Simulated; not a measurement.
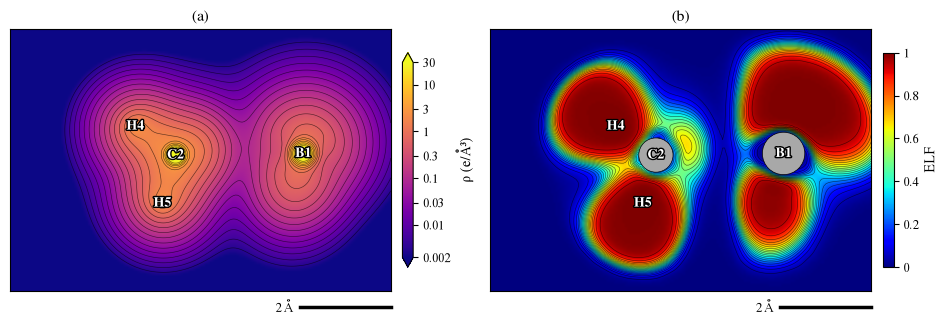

The picture shows: BH···CH$_{4}$. (a) electron density; (b) electron localisation function on the plane of atoms H4, C2 and H5. Grey discs cover the atomic cores in the ELF map.

Level of theory: RKS CAM-B3LYP-D4/def2-SVP.

```xyz
7

B    -0.3904   -0.2762   -0.8505
C     1.2119   -0.0230    1.4428
H     0.2537   -0.5575    1.4897
H     1.9288   -0.5495    2.0848
H     1.0719    1.0032    1.8062
H     1.6168   -0.0112    0.4156
H    -1.0943    0.4142   -0.0933
```

Q: Describe what can be read from this map.

A: The section cuts through B, C and H sites.
C2···B1 (2.81 Å): the density falls to about 0.09 e/Å³ on the way; the ELF is about 0.05 at the midpoint.
C–H (1.10 Å): the density is about 1.9 e/Å³ at the midpoint; the ELF climbs to about 1 towards the hydrogen, as it does in any bond to H; a covalent bond by its length.

The CAM-B3LYP-D4/def2-SVP relaxation behind this (7 atoms in its input) needed 15 s on one thread of Arm Neoverse V1, with a peak memory of 0.11 GiB. The host was shared, and the program was a development build.
